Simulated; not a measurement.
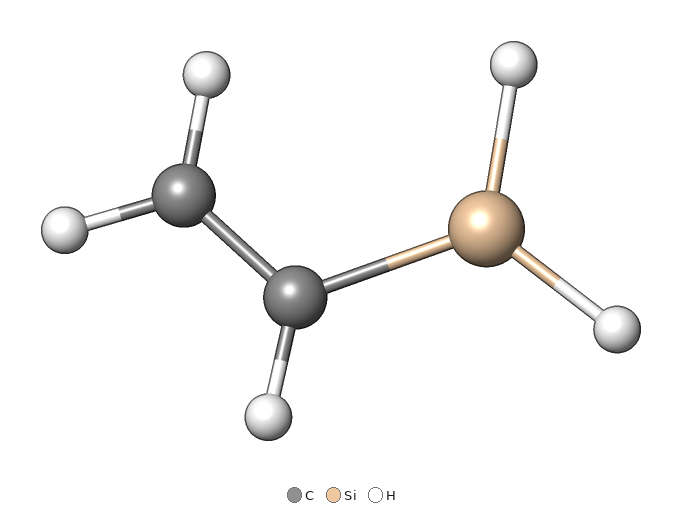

Charge +1, singlet. The geometry was computed by an optimisation with PBE0-D4/def2-TZVP. No frequency run is at hand to confirm it as a minimum. Properties computed with RKS PBE0-D4/def2-TZVPP.

> Estimate the HOMO energy (Kohn–Sham orbital).

−14.51 eV.

> What is the dispersion correction?

−9.2 kJ/mol.

> Estimate the HOMO–LUMO gap.

5.57 eV.

Run time: the PBE0-D4/def2-TZVPP run behind this (8 atoms in its input) took 1.7 s (wall time) on 2 threads of Arm Neoverse V2. The host was shared, so the time is rough. The program was a development build.
